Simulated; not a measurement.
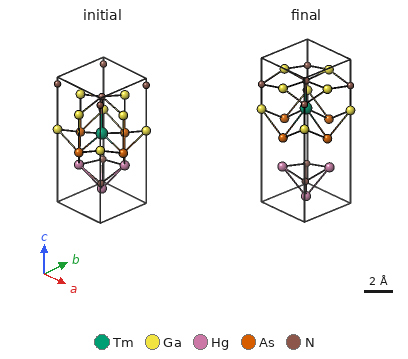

The structure of a crystal of TmGa3Hg3As2N4 (built on the drawn start type) before (left) and after (right) a relaxation, at one scale.

Style: ball-and-stick. Shown: the cell of the calculation, from a free direction.

Level of theory: DFT PBE, scalar-relativistic, plane waves, PAW.

Input
```yaml
crystal:
  lattice:
    - [3.2482314798, -3.3230932994, 0.0]
    - [3.2482314798, 3.3230932994, 0.0]
    - [0.0, 0.0, 10.2502847621]
  atoms:
    - { symbol: Tm, position: [0.5, 0.5, 0.55412492], spin: 2.0 }
    - { symbol: Ga, position: [0.0, 0.5, 0.78286611] }
    - { symbol: Ga, position: [0.5, 0.0, 0.78286611] }
    - { symbol: Ga, position: [0.0, 0.0, 0.58107675] }
    - { symbol: Hg, position: [0.5, 0.5, 0.11221866] }
    - { symbol: Hg, position: [0.75758595, 0.75758595, 0.30060385] }
    - { symbol: Hg, position: [0.24241405, 0.24241405, 0.30060385] }
    - { symbol: As, position: [0.0, 0.5, 0.48011102] }
    - { symbol: As, position: [0.5, 0.0, 0.48011102] }
    - { symbol: "N", position: [0.20489271, 0.79510729, 0.2504418] }
    - { symbol: "N", position: [0.79510729, 0.20489271, 0.2504418] }
    - { symbol: "N", position: [0.0, 0.0, 0.94484546] }
    - { symbol: "N", position: [0.5, 0.5, 0.84944557] }
basis:
  ecutwfc: 420
  ecutrho_ratio: 4
kpoints:
  mp_grid: { grid: [6, 6, 4] }
hamiltonian:
  xc: pbe
scf:
  occupations: { method: gaussian, width: 0.05 }
output:
  forces: true
  stress: true
  eigenvalues: true
  populations: true
magnetization:
  spin_polarized: true
relax:
  f_tol: 0.01
  max_steps: 60
  cell: { stress_tol: 0.04 }
```

Run as
```bash
dft run input.yaml --threads 8 --pin off --max-ram 14336MiB --backend cpu --events-out ev --progress --plain --runs-dir out
```

### Describe what moved and what it gained.

The run was cut off at its time limit before the relaxation converged, so the last structure is only a point on the way. Over 17 accepted moves (19 points after the start) the energy falls by 816 meV per atom. The largest force component goes from 4.8 to 0.013 eV/Å. The pressure goes from 18.62 to 0.00 GPa. The line search rejected the trial step at point 12 of the run. At 1 point the geometry stayed and the basis and grid were re-selected for the new cell (energy shift of 6.2 meV per atom at most each time). The largest move relative to the cell is that of N12, 1.51 Å along −c. By element the largest moves are N 1.51 Å, Tm 1.21 Å, Ga 0.90 Å, Hg 0.80 Å, As 0.41 Å. The volume changes by +9.7 %, with a = b 4.647 → 4.534 Å (−2.4 %), c 10.250 → 11.816 Å (+15.3 %), γ 91.3° → 88.2°. Among the contacts that change: Tm1–Hg6 3.091 → 5.135 Å, Ga4–N12 3.729 → 2.037 Å, Hg6–As8 2.480 → 3.527 Å, Ga2–As8 3.103 → 4.068 Å. New bonds form: Ga2–N12 (2.86 → 2.32 Å), Ga3–N12 (2.86 → 2.32 Å), Ga4–N12 (3.73 → 2.04 Å). Bonds break: Hg6–As8 (2.48 → 3.53 Å), Hg6–As9 (2.48 → 3.53 Å), Hg7–As8 (2.48 → 3.53 Å), Hg7–As9 (2.48 → 3.53 Å). Among the angles between lasting bonds that change: Tm1–As8–Tm1 143.8° → 106.8°, As8–Tm1–As8 143.8° → 106.8°, N10–Hg5–N11 108.3° → 73.5°. The space group stays Cmm2 (No. 35). Cost: 30 min on 8 threads of Intel(R) Xeon(R) Platinum 8259CL CPU @ 2.50GHz (Skylake/Cascade Lake) (shared host), peak memory 4.9 GiB.

Limits of the set-up: 4f states are treated without a Hubbard U.
